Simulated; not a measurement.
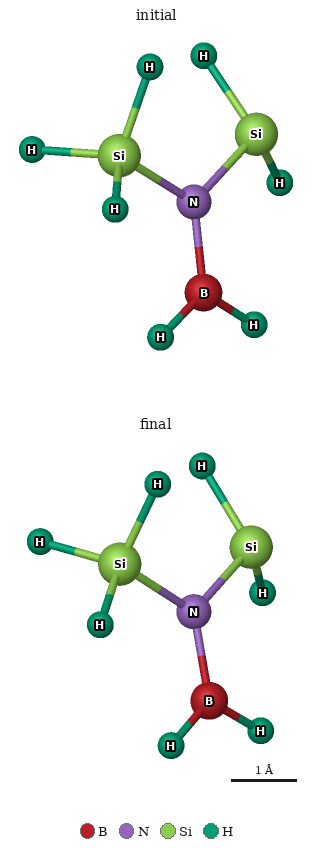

The structure of BSi2NH7 (multiplicity 2) before (top) and after (bottom) a relaxation, at one scale.

A ball-and-stick model, seen from a free direction.

The start comes from PBE-D4/def2-SVP.

These are results of an electronic-structure code, UKS PBE0-D4/def2-TZVP, not measurements. Settings: force threshold 0.005 eV/Å; at most 150 steps.

Question: What changed between the two?

Answer: After 16 accepted moves (17 points after the start) the energy has fallen by 0.059 eV. The largest force component goes from 0.59 to 0.0045 eV/Å. The line search rejected the trial step at point 6 of the run, counted from 0. The atom that moves furthest after the best rigid fit is an H atom (0.33 Å). By element the largest moves are H 0.33 Å, B 0.12 Å, Si 0.11 Å, N 0.02 Å. Near-neighbour distances that change, for instance: N–Si 1.793 → 1.757 Å, B–H 1.219 → 1.200 Å, H–Si 1.506 → 1.488 Å, B–N 1.424 → 1.412 Å. Among the angles between lasting bonds that change: B–N–Si 119.3° → 121.4°. The run took 78 s on 4 threads of Arm Neoverse V1 (shared host).
